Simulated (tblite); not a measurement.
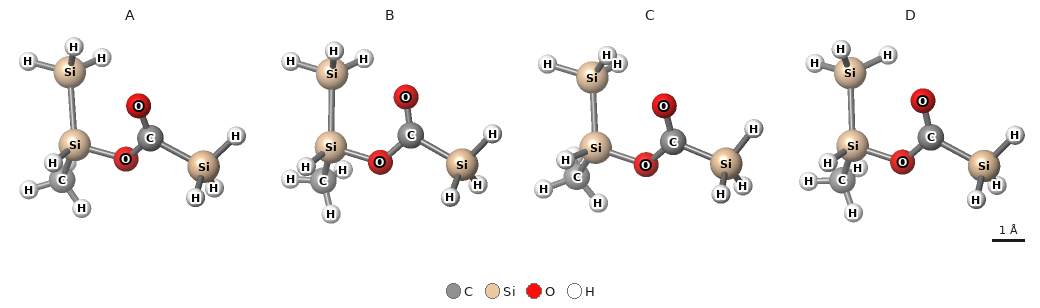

4 geometries from one relaxation of C2H10O2Si3, in shuffled order. The picture is a ball-and-stick view, seen at a tilt.

The calculation used GFN2-xTB geometry optimisation, gas phase (tblite). 

**Put them in the order of the run, from the start to the converged end.**

C, A, D, B. They are steps 0, 45, 80, 146, at +0.643 eV, +0.070 eV, +0.028 eV relative to the last. An H atom moves most after the best rigid fit: 1.04 Å. By element the largest moves are H 1.04 Å, O 0.78 Å, C 0.33 Å, Si 0.23 Å. Among the contacts that change: O–Si 3.117 → 2.648 Å, Si–Si 2.216 → 2.308 Å, C–Si 1.847 → 1.916 Å, C–O 1.368 → 1.315 Å. Bond angles that change, for instance: Si–Si–H 107.8° → 119.7°, C–Si–O 111.2° → 101.8°, O–Si–H 107.5° → 98.2°. Among other motions, groups turn about C–Si by about 40°, C–Si by about 30°, O–Si by about 30°. After 146 geometry steps the energy has fallen by 0.643 eV.

Run time: the GFN2-xTB geometry optimisation behind this (17 atoms in its input) took 1 s of wall time on one thread of Arm Neoverse V2, with a peak memory of 0.18 GiB. The host was shared with other jobs, which can slow a run.
